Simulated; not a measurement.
# The 1T-PtTe2 monolayer between two gates

Wanted: Fermi level and gate voltage of the 1T-PtTe2 monolayer as it is charged.

Calculated with an electronic-structure code; plane-wave DFT, PBE-D3(BJ), built-in PAW, in the first sound run; inputs show where later runs differ.

## (1) The structure

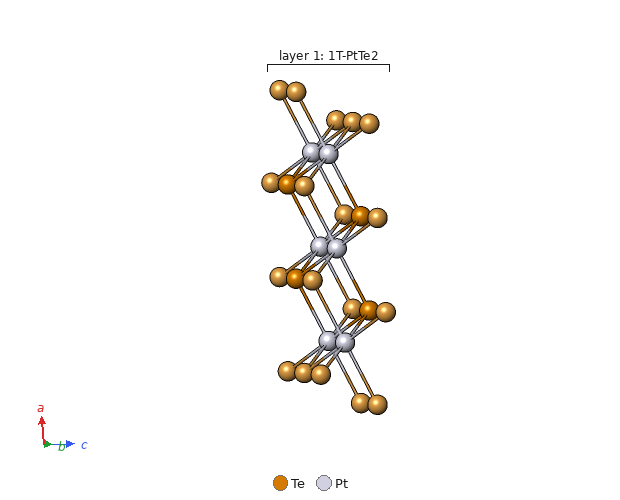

The starting structure, seen from the side, with the c axis across the page (tellurium orange, platinum light grey). 2×1×1 cells are drawn. Some periodic images of atoms are drawn too.

The cell holds 3 atoms: 2 Te and 1 Pt. Cell: a = 4.020 Å, b = 4.020 Å, c = 35.848 Å, α = 90.0°, β = 90.0°, γ = 120.0°. Vacuum lies along c.

Coordinates:

```cif
data_structure
_symmetry_space_group_name_H-M 'P 1'
_symmetry_Int_Tables_number 1
_cell_length_a 4.0200
_cell_length_b 4.0200
_cell_length_c 35.8483
_cell_angle_alpha 90.000
_cell_angle_beta 90.000
_cell_angle_gamma 120.000
_cell_volume 501.71
loop_
_atom_site_label
_atom_site_type_symbol
_atom_site_fract_x
_atom_site_fract_y
_atom_site_fract_z
_atom_site_occupancy
Te1 Te 0.66667 0.33333 0.46585 1
Pt2 Pt 0.00000 0.00000 0.50000 1
Te3 Te 0.33333 0.66667 0.53415 1
```

## (2) Relaxation

The starting cell is a guess, so the in-plane lattice and the atoms are relaxed first, with the slab cut off from its images along the normal.

input.yaml

```yaml
crystal:
  lattice:
    - [4.02, 0.0, 0.0]
    - [-2.01, 3.4814221232, 0.0]
    - [0.0, 0.0, 35.8483267746]
  atoms:
    - { symbol: Te, position: [0.6666666667, 0.3333333333, 0.4658515893] }
    - { symbol: Pt, position: [0.0, 0.0, 0.5] }
    - { symbol: Te, position: [0.3333333333, 0.6666666667, 0.5341484107] }
  periodic: [true, true, false]
kpoints:
  mp_grid: { grid: [12, 12, 1] }
hamiltonian:
  xc: pbe
  dispersion: d3bj
scf:
  occupations: { method: fermi_dirac, width: 0.05 }
  convergence: { dr2_threshold: 1.0e-09 }
relax:
  f_tol: 0.004
  max_steps: 90
  cell: {}
output:
  write_potential: true
  write_density: true
  volumetric_format: npy
```

Launch:

```console
$ dft run input.yaml --threads 4 --pin off --max-ram 12288MiB --backend cpu --events-out ev --progress --plain --runs-dir out
```

Numbers of over 12 decimals in the logs are rounded to 6 here.

Output:

```text
Warning: relax.cell: scf.convergence.dr2_threshold = 1e-9 eV is looser than the 1.93597299264e-10 eV advised for a relaxation that steers and ends on the stress (1e-10 eV for each atom of the cell: 3, times the square of relax.cell.stress_2d_tol = 0.05 N/m over 12.4 Å (the atoms' height at the walk's start and 5 Å past either face), 4.017e-2 GPa, over a crystal's default 0.05). What an SCF threshold leaves in a stress goes as its square root, and in the free energy as the threshold itself, and one threshold admits the most on a small cell: [figures from the program's tests cut] Set scf.convergence.dr2_threshold to 1.93597299264e-10 eV or tighter. [rest of the remark cut]
Engine: dft, aarch64-unknown-linux-gnu
Pseudopotentials: kind: paw
Pseudopotential: Te, paw, valence charge 16, recommended cutoff 420 eV (normal), Te.paw
Pseudopotential: Pt, paw, valence charge 18, recommended cutoff 420 eV (normal), Pt.paw
Functional definition: PBE
  parameter kappa = 0.804
  parameter beta = 0.066725
  exchange = pbe_x(kappa = kappa, mu = beta*pi^2/3)
  correlation = pbe_c(beta = beta)
Crystal: 3 atoms, lattice volume = 501.709 Å³
Basis set: ecut = 420 eV, 9863 PW (Γ), exchange–correlation on 54×54×480 points (8 copies of the dense FFT grid, shifted against one another)
Bands: 30, of which v1, the nominal top of the filled ones, is band 25 counted from 1 (24 counted from 0)
Symmetry: 12 space group operations
Space group: P-3m1 (ITA 164), of the structure as read, at distance tolerance 7.9e-5 Å
k-points: 19 of 144
Non-local potential: Te, projectors of the file, l = 0: 2, l = 1: 2, l = 2: 2, l = 3: 2
Non-local potential: Pt, projectors of the file, l = 0: 3, l = 1: 2, l = 2: 2, l = 3: 1
PAW form: soft (Blöchl's): semilocal exchange-correlation on the pseudo side does not see the compensation charge
PAW one-centre angular grid: Te, 590 points (default); XC on 64 Gauss nodes
PAW one-centre angular grid: Pt, 590 points (default); XC on 64 Gauss nodes
Initial density: superposition of atomic densities (neutral atoms: chi_scale 0, normalization atom), corrected by the library's trained network
Initial wavefunctions: pseudopotential atomic-orbital guess
Functional: x = pbe(κ = 0.804, μ = 0.219515), c = pbe(β = 0.066725)
SCF iter   1: F=—  HF=-26484.738647 eV  |F-HF|=—  |Δ(HF+E_count)|=         —  Δρ=1.19e-3  dr2=8.89e-3  ethr=1.77e-3  ⟨swp⟩=16.4  Hψ=4285  notcnv=0
preconditioner: auto → Resta (q_TF=auto, 1.858 Å⁻¹)  ε∞=1.8  [insulator: Δε(μ)=0.679 eV  Ē_g=8.804 eV  σ=0.050 eV  W_gap=1.00  n_scr=50 (ndim 8)  ℏωp=7.8 eV  f_vac=0.814  D(μ)=0.01/eV (n_scr^D=0)  ε∞_Penn≈1.8  vacuum switching on, ρ_ref=5.6e-3 e/Å³]
SCF iter   2: F=—  HF=-26484.732857 eV  |F-HF|=—  |Δ(HF+E_count)|=   5.79e-3  Δρ=5.15e-4  dr2=2.09e-3  ethr=1.78e-5  ⟨swp⟩=4.2  Hψ=1766  notcnv=0  defer=2
SCF iter   3: F=—  HF=-26484.733039 eV  |F-HF|=—  |Δ(HF+E_count)|=   1.83e-4  Δρ=3.62e-4  dr2=7.10e-4  ethr=4.18e-6  ⟨swp⟩=3.2  Hψ=1105  notcnv=0  defer=2
SCF iter   4: F=—  HF=-26484.733147 eV  |F-HF|=—  |Δ(HF+E_count)|=   1.07e-4  Δρ=1.53e-4  dr2=8.14e-5  ethr=1.42e-6  ⟨swp⟩=2.9  Hψ=911  notcnv=0  defer=2
SCF iter   5: F=—  HF=-26484.733214 eV  |F-HF|=—  |Δ(HF+E_count)|=   6.75e-5  Δρ=4.86e-5  dr2=9.72e-6  ethr=1.63e-7  ⟨swp⟩=3.4  Hψ=1102  notcnv=0  defer=2
SCF iter   6: F=—  HF=-26484.733225 eV  |F-HF|=—  |Δ(HF+E_count)|=   1.06e-5  Δρ=8.74e-6  dr2=2.67e-7  ethr=1.94e-8  ⟨swp⟩=3.1  Hψ=1097  notcnv=0  defer=2
SCF iter   7: F=—  HF=-26484.733286 eV  |F-HF|=—  |Δ(HF+E_count)|=   6.13e-5  Δρ=2.06e-6  dr2=2.25e-8  ethr=5.35e-10  ⟨swp⟩=3.9  Hψ=1435  notcnv=0  defer=2
SCF iter   8: F=-26484.733286 eV  HF=-26484.733286 eV  |F-HF|=1.19e-9  |Δ(HF+E_count)|=   9.50e-9  Δρ=3.93e-7  dr2=5.08e-10  ethr=2.00e-12  ⟨swp⟩=12.0  Hψ=5120  notcnv=0
SCF 1 converged in 8 iterations: F = -26484.733286 eV  dr2 = 5.08e-10
  greatest PAW one-centre occupation: 1.000 electrons in one spin orbital (limit 2), on the Pt atom at site 1 (counted from 0), in its partial waves of l = 0
relax step   1: F+E_penalty+E_count = -26484.73328590 eV  Δ(F+E_penalty+E_count) = +0.000e0 eV  max|allowed force component| = 1.957e0 eV/Å  Δτ_max = 0.0000 Å  P = +4.099 N/m  Ω = 501.709 Å³  fix = [c, alpha, beta]  reactions: c +0.000 N/m  (8 SCF iters, accepted)
Crystal: 3 atoms, lattice volume = 505.324 Å³
Basis set: ecut = 420 eV, 9947 PW (Γ), exchange–correlation on 54×54×480 points (8 copies of the dense FFT grid, shifted against one another)
Initial density: handed on by an earlier stage of this run
Initial wavefunctions: those handed on with the density
iter 1 solved again at ethr=1.29e-4 eV; its pass at ethr=3.10e-3 eV (dr2=6.46e-2 eV) is discarded
SCF iter   1: F=—  HF=-26485.014644 eV  |F-HF|=—  |Δ(HF+E_count)|=         —  Δρ=4.27e-3  dr2=6.68e-2  ethr=1.29e-4  ⟨swp⟩=2.3  Hψ=4298  notcnv=0
preconditioner: auto → Resta (q_TF=auto, 1.855 Å⁻¹)  ε∞=1.9  [insulator: Δε(μ)=0.721 eV  Ē_g=8.158 eV  σ=0.050 eV  W_gap=1.00  n_scr=50 (ndim 8)  ℏωp=7.7 eV  f_vac=0.803  D(μ)=0.00/eV (n_scr^D=0)  ε∞_Penn≈1.9  vacuum switching on, ρ_ref=4.8e-3 e/Å³]
SCF iter   2: F=—  HF=-26485.006110 eV  |F-HF|=—  |Δ(HF+E_count)|=   8.53e-3  Δρ=2.47e-3  dr2=2.19e-2  ethr=1.29e-4  ⟨swp⟩=4.5  Hψ=1354  notcnv=0
SCF iter   3: F=—  HF=-26485.007320 eV  |F-HF|=—  |Δ(HF+E_count)|=   1.21e-3  Δρ=1.55e-3  dr2=1.79e-2  ethr=4.39e-5  ⟨swp⟩=2.6  Hψ=842  notcnv=0
SCF iter   4: F=—  HF=-26485.005126 eV  |F-HF|=—  |Δ(HF+E_count)|=   2.19e-3  Δρ=4.31e-4  dr2=7.56e-4  ethr=3.59e-5  ⟨swp⟩=2.9  Hψ=1001  notcnv=0
SCF iter   5: F=—  HF=-26485.005137 eV  |F-HF|=—  |Δ(HF+E_count)|=   1.06e-5  Δρ=9.13e-5  dr2=3.16e-5  ethr=1.51e-6  ⟨swp⟩=3.0  Hψ=954  notcnv=0
SCF iter   6: F=—  HF=-26485.005181 eV  |F-HF|=—  |Δ(HF+E_count)|=   4.40e-5  Δρ=2.17e-5  dr2=2.86e-6  ethr=6.32e-8  ⟨swp⟩=3.4  Hψ=1173  notcnv=0
SCF iter   7: F=—  HF=-26485.005237 eV  |F-HF|=—  |Δ(HF+E_count)|=   5.60e-5  Δρ=4.54e-6  dr2=1.16e-7  ethr=5.71e-9  ⟨swp⟩=2.9  Hψ=945  notcnv=0
SCF iter   8: F=—  HF=-26485.005237 eV  |F-HF|=—  |Δ(HF+E_count)|=   5.71e-8  Δρ=1.02e-6  dr2=7.56e-9  ethr=2.31e-10  ⟨swp⟩=3.4  Hψ=1246  notcnv=0
SCF iter   9: F=-26485.005237 eV  HF=-26485.005237 eV  |F-HF|=1.02e-9  |Δ(HF+E_count)|=   4.61e-9  Δρ=1.13e-7  dr2=6.33e-11  ethr=2.00e-12  ⟨swp⟩=12.2  Hψ=4324  notcnv=0
SCF 2 converged in 9 iterations: F = -26485.005237 eV  dr2 = 6.33e-11
relax step   2: F+E_penalty+E_count = -26485.00523708 eV  Δ(F+E_penalty+E_count) = -2.720e-1 eV  max|allowed force component| = 4.614e-1 eV/Å  Δτ_max = 0.1979 Å  P = -2.300 N/m  Ω = 505.324 Å³  energy of the carried Pulay correction = -1.446e-4 eV  fix = [c, alpha, beta]  reactions: c -0.000 N/m  (9 SCF iters, accepted)
Crystal: 3 atoms, lattice volume = 502.929 Å³
Basis set: ecut = 420 eV, 9899 PW (Γ), exchange–correlation on 54×54×480 points (8 copies of the dense FFT grid, shifted against one another)
iter 1 solved again at ethr=9.85e-6 eV; its pass at ethr=3.10e-3 eV (dr2=4.93e-3 eV) is discarded
SCF iter   1: F=—  HF=-26485.031252 eV  |F-HF|=—  |Δ(HF+E_count)|=         —  Δρ=1.06e-3  dr2=4.28e-3  ethr=9.85e-6  ⟨swp⟩=3.7  Hψ=3745  notcnv=0
preconditioner: auto → Resta (q_TF=auto, 1.857 Å⁻¹)  ε∞=1.9  [insulator: Δε(μ)=0.840 eV  Ē_g=8.274 eV  σ=0.050 eV  W_gap=1.00  n_scr=50 (ndim 8)  ℏωp=7.8 eV  f_vac=0.807  D(μ)=0.00/eV (n_scr^D=0)  ε∞_Penn≈1.9  vacuum switching on, ρ_ref=5.0e-3 e/Å³]
SCF iter   2: F=—  HF=-26485.030692 eV  |F-HF|=—  |Δ(HF+E_count)|=   5.59e-4  Δρ=6.32e-4  dr2=1.59e-3  ethr=8.56e-6  ⟨swp⟩=3.6  Hψ=1122  notcnv=0
SCF iter   3: F=—  HF=-26485.030731 eV  |F-HF|=—  |Δ(HF+E_count)|=   3.84e-5  Δρ=4.20e-4  dr2=1.35e-3  ethr=3.18e-6  ⟨swp⟩=2.9  Hψ=980  notcnv=0
SCF iter   4: F=—  HF=-26485.030547 eV  |F-HF|=—  |Δ(HF+E_count)|=   1.84e-4  Δρ=9.22e-5  dr2=3.52e-5  ethr=2.69e-6  ⟨swp⟩=2.5  Hψ=836  notcnv=0
SCF iter   5: F=—  HF=-26485.030526 eV  |F-HF|=—  |Δ(HF+E_count)|=   2.05e-5  Δρ=2.44e-5  dr2=2.70e-6  ethr=7.04e-8  ⟨swp⟩=3.6  Hψ=1014  notcnv=0
SCF iter   6: F=—  HF=-26485.030595 eV  |F-HF|=—  |Δ(HF+E_count)|=   6.84e-5  Δρ=6.17e-6  dr2=2.91e-7  ethr=5.41e-9  ⟨swp⟩=3.5  Hψ=1233  notcnv=0
SCF iter   7: F=—  HF=-26485.030595 eV  |F-HF|=—  |Δ(HF+E_count)|=   5.74e-8  Δρ=1.04e-6  dr2=4.85e-9  ethr=5.83e-10  ⟨swp⟩=2.6  Hψ=879  notcnv=0
SCF iter   8: F=-26485.030595 eV  HF=-26485.030595 eV  |F-HF|=7.60e-10  |Δ(HF+E_count)|=   1.09e-8  Δρ=3.34e-7  dr2=9.08e-10  ethr=2.00e-12  ⟨swp⟩=12.7  Hψ=4493  notcnv=0
SCF 3 converged in 8 iterations: F = -26485.030595 eV  dr2 = 9.08e-10
relax step   3: F+E_penalty+E_count = -26485.03059487 eV  Δ(F+E_penalty+E_count) = -2.536e-2 eV  max|allowed force component| = 9.457e-2 eV/Å  Δτ_max = 0.0494 Å  P = -0.834 N/m  Ω = 502.929 Å³  energy of the carried Pulay correction = -4.893e-5 eV  fix = [c, alpha, beta]  reactions: c -0.000 N/m  (8 SCF iters, accepted)
[...]
relax step   4: F+E_penalty+E_count = -26485.04150011 eV  Δ(F+E_penalty+E_count) = -1.091e-2 eV  max|allowed force component| = 1.865e-2 eV/Å  Δτ_max = 0.0226 Å  P = -0.400 N/m  Ω = 495.456 Å³  energy of the carried Pulay correction = +2.525e-4 eV  fix = [c, alpha, beta]  reactions: c -0.000 N/m  (8 SCF iters, accepted)
[...]
relax step   5: F+E_penalty+E_count = -26485.04377892 eV  Δ(F+E_penalty+E_count) = -2.279e-3 eV  max|allowed force component| = 3.000e-3 eV/Å  Δτ_max = 0.0128 Å  P = +0.017 N/m  Ω = 490.131 Å³  energy of the carried Pulay correction = +4.701e-4 eV  fix = [c, alpha, beta]  reactions: c +0.000 N/m  (8 SCF iters, accepted)
Initial wavefunctions: pseudopotential atomic-orbital guess (no wavefunctions were taken with the density)
iter 1 solved again at ethr=1.76e-6 eV; its pass at ethr=3.10e-3 eV (dr2=8.82e-4 eV) is discarded
SCF iter   1: F=—  HF=-26485.043246 eV  |F-HF|=—  |Δ(HF+E_count)|=         —  Δρ=1.67e-5  dr2=2.29e-7  ethr=1.76e-6  ⟨swp⟩=6.1  Hψ=6264  notcnv=0
eigensolver tolerance schedule: the retry pair's looser diagonalisation over-reported the residual by 3844.30 of it (diagonalisation noise at an unbounded share of the residual, at the tolerance the schedule requests for it); recorded, not acted on — ethr = c·dr2/N_el stays at c = 1.0e-1
preconditioner: auto → Resta (q_TF=auto, 1.865 Å⁻¹)  ε∞=1.9  [insulator: Δε(μ)=0.664 eV  Ē_g=8.319 eV  σ=0.050 eV  W_gap=1.00  n_scr=50 (ndim 8)  ℏωp=7.9 eV  f_vac=0.804  D(μ)=0.00/eV (n_scr^D=0)  ε∞_Penn≈1.9  vacuum switching on, ρ_ref=5.0e-3 e/Å³]
SCF iter   2: F=—  HF=-26485.043322 eV  |F-HF|=—  |Δ(HF+E_count)|=   7.58e-5  Δρ=8.53e-6  dr2=1.43e-7  ethr=4.59e-10  ⟨swp⟩=4.8  Hψ=1814  notcnv=0
SCF iter   3: F=—  HF=-26485.043322 eV  |F-HF|=—  |Δ(HF+E_count)|=   6.08e-8  Δρ=5.69e-6  dr2=2.19e-7  ethr=2.86e-10  ⟨swp⟩=2.7  Hψ=1127  notcnv=0
SCF iter   4: F=—  HF=-26485.043322 eV  |F-HF|=—  |Δ(HF+E_count)|=   2.44e-8  Δρ=1.22e-6  dr2=2.48e-9  ethr=2.86e-10  ⟨swp⟩=2.7  Hψ=836  notcnv=0
SCF iter   5: F=-26485.043322 eV  HF=-26485.043322 eV  |F-HF|=3.06e-10  |Δ(HF+E_count)|=  9.31e-10  Δρ=2.09e-7  dr2=2.10e-10  ethr=2.00e-12  ⟨swp⟩=19.3  Hψ=5145  notcnv=0
SCF 6 converged in 5 iterations: F = -26485.043322 eV  dr2 = 2.10e-10
relax step   6: F+E_penalty+E_count = -26485.04332197 eV  Δ(F+E_penalty+E_count) = +4.570e-4 eV  max|allowed force component| = 3.048e-3 eV/Å  Δτ_max = 0.0000 Å  P = +0.017 N/m  Ω = 490.131 Å³  fix = [c, alpha, beta]  reactions: c +0.000 N/m  stress off target by 1.70e-2 N/m on what of the cell is left free  SCF on the basis re-selected at this cell (its energy is not comparable with the rows above)  (5 SCF iters)
basis re-selected at this cell: Δ(F+E_penalty+E_count) = +4.570e-4 eV, ΔP = -0.000 N/m vs the last step (what re-selecting the basis moved, of the pressure what is left beyond the Pulay correction that the steps carried, after the strain that the cell walked since its last selection, with what the two solves' SCF thresholds leave and, on support functions, any second-order correction that the steps lacked; it is no m [...]
SCF converged after 5 iterations
Free energy (F): -26485.043322 eV
Harris-Foulkes:  -26485.043322 eV  (|F-HF|=3.06e-10)
Internal energy: -26485.043235 eV  (E = F + TS)
E sigma→0 (E₀):  -26485.043279 eV
Entropy (-TS):   -0.000087 eV (-0.029 meV/atom)
Fermi energy:    -4.355871 eV
--- Per-component energies (eV) ---
  E_band       = -1594.111299
  E_kinetic    = 999.512064
  E_local      = -129292.608854  (includes V_loc(G=0)·N_el)
  E_nonlocal   = -421.731904
  E_hartree    = 64340.859921
  E_xc         = -510.630412
  E_vxc        = -511.419076  (∫ρ·V_xc dr)
  E_paw        = -18779.246840  (= ΣΔE_a)
  E_vpaw       = -1049.585152  (= ΣTr[D̂ρ^β])
  E_aug_tail   = -0.000156  (compensation charges beyond the density's cutoff)
  E_ewald      = 57179.839542
  E_disp       = -1.036596  (pairwise vdW)
  E_smearing   = -0.000087  (= −TS)
  E_closure    = -0.000000  (closes the sum)
  Σ components = -26485.043322   (vs F -26485.043322, Δ=0.00e0)
--- Forces (eV/Å), atoms counted from 1 ---
  atom   1  Te     0.00000000     0.00000000    -0.00304830
  atom   2  Pt     0.00000000     0.00000000     0.00000000
  atom   3  Te     0.00000000    -0.00000000     0.00304830
  max |Σ_I F_I| component: 5.78e-19 eV/Å
--- 2D stress c σ (N/m, compression-positive) ---
        0.016959      -0.000000       0.000000
        0.000000       0.016959       0.000000
        0.000000       0.000000       0.000000
  P = ½ c Tr σ = 0.0170 N/m
--- Band table (eV; the first three rows and the last of 19) ---
  k-point 0: bands = [... 21 lower, -6.7119, -5.4643, -4.6677, -4.6677, -2.3189, -2.3189, -0.9225, -0.6310, ... 1 higher]
  k-point 1: bands = [... 21 lower, -6.8418, -5.3464, -4.9376, -4.7300, -2.8685, -2.4392, -0.7213, -0.4291, ... 1 higher]
  k-point 2: bands = [... 21 lower, -7.1883, -5.4577, -5.0863, -4.9629, -3.7202, -2.6338, -0.3220, -0.1455, ... 1 higher]
  k-point 18: bands = [... 21 lower, -7.8485, -7.3054, -6.3943, -6.3943, -3.6767, -3.6767, -0.3636, 1.8187, ... 1 higher]
  the weakly bound empty levels are not read free of the cell's end (no_gap_told)
--- Relaxed structure (5 steps of the walk, 5 accepted, 1 SCFs on fresh bases) ---
  F+E_penalty+E_count = -26485.04332197 eV   max|allowed force component| = 3.048e-3 eV/Å   (the final SCF, on the basis selected at the relaxed cell)
  cell:  # Å, volume = 490.1308 Å³
    - [3.973345, 0, 0]
    - [-1.986672, 3.441018, 0]
    - [0, 0, 35.8483267746]
  atoms:
    - { symbol: Te, position: [0.666667, 0.333333, 0.460722] }
    - { symbol: Pt, position: [0, 0, 0.5] }
    - { symbol: Te, position: [0.333333, 0.666667, 0.539278] }
```

Wall time 29 s (4 threads of Arm Neoverse V1, shared host); peak memory 0.91 GiB; 1.9 min of CPU time.

The steps of the relaxation:

```
step  energy less that of the first step (eV)  largest force component (eV/Å)  volume (Å³)
   1                                   0.0000                          1.9573       501.71
   2                                  -0.2720                          0.4614       505.32
   3                                  -0.2973                          0.0946       502.93
   4                                  -0.3082                          0.0187       495.46
   5                                  -0.3105                          0.0030       490.13
  6*                                  -0.3100                          0.0030       490.13
```

Relaxation steps marked * repeat the geometry before them on a plane-wave basis chosen anew for their cell, so energy and pressure can jump there.

Forces are held to the 12 operations that the run works with; a distortion that breaks them can't arise in this run.

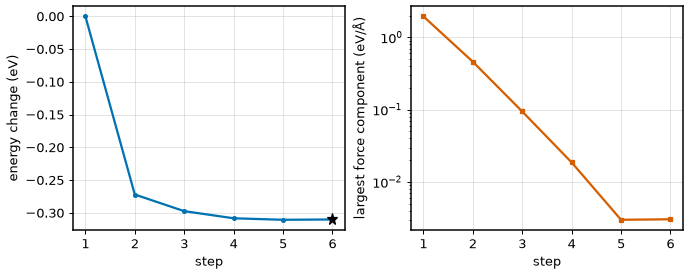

Energy and largest force along the relaxation. Stars mark steps on a basis chosen anew.

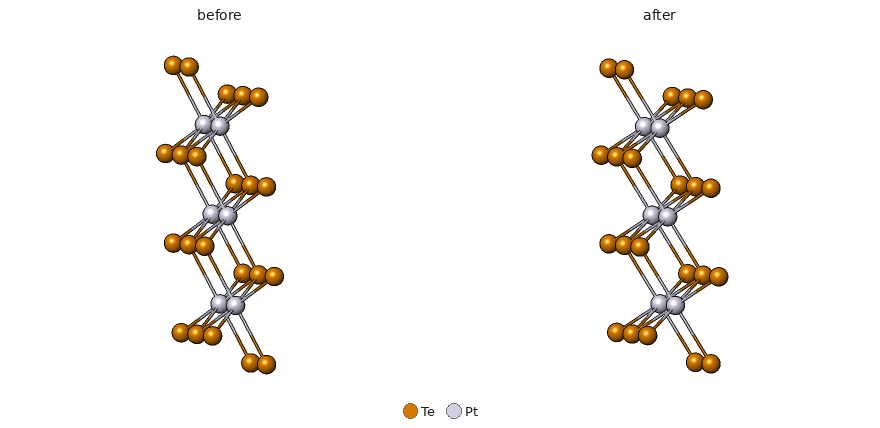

Before and after, at one scale.

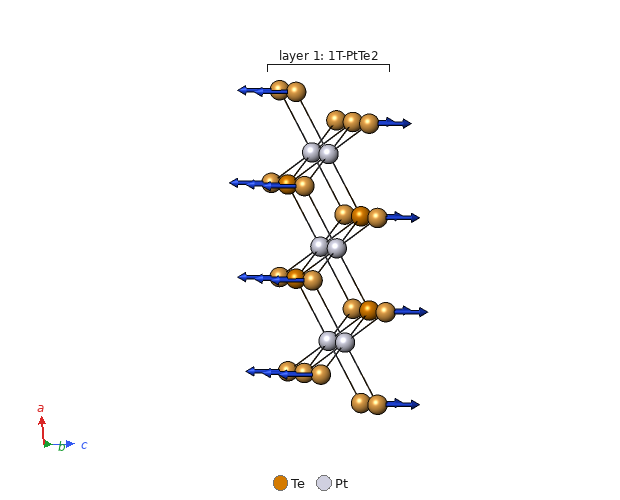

Displacements in the relaxation, exaggerated, measured against the changing cell; the longest in the cell stands for 0.18 Å. 2×1×1 cells are drawn. Some periodic images of atoms are drawn too.

```
cell as run  before  after  change
      a (Å)   4.020  3.973  -1.2 %
      b (Å)   4.020  3.973  -1.2 %
```

The atoms that moved most (Å, along periodic axes as changes of fractional coordinates times the final cell, across vacuum about the mean position):

```
atom     dx     dy      dz  length
 Te1  0.000  0.000  -0.184   0.184
 Te3  0.000  0.000   0.184   0.184
```

The relaxed structure:

```xyz
3
Lattice="3.9733 0.0000 0.0000 -1.9867 3.4410 0.0000 0.0000 0.0000 35.8483" Properties=species:S:1:pos:R:3
Te    1.9867    1.1470   16.5161
Pt    0.0000    0.0000   17.9242
Te    0.0000    2.2940   19.3322
```

The lattice constant a goes from 4.020 to 3.973 Å.

(Continued in part 2 of 3.)

[Logs are printed without paths, hosts, clocks, repeated set-up lines and the standing remarks that a program may print on its own settings, such as how far it seeks lower states.]

[Hosts, paths, dates, database ids (printed as entryN), source tags and the programs' standing remarks are cut or masked in the printed files.]

[Maps of the electrostatic potential energy from the program leave out the sawtooth potential of an applied field or a dipole correction, so their vacuum need not be flat; planar profiles and work functions include it.]
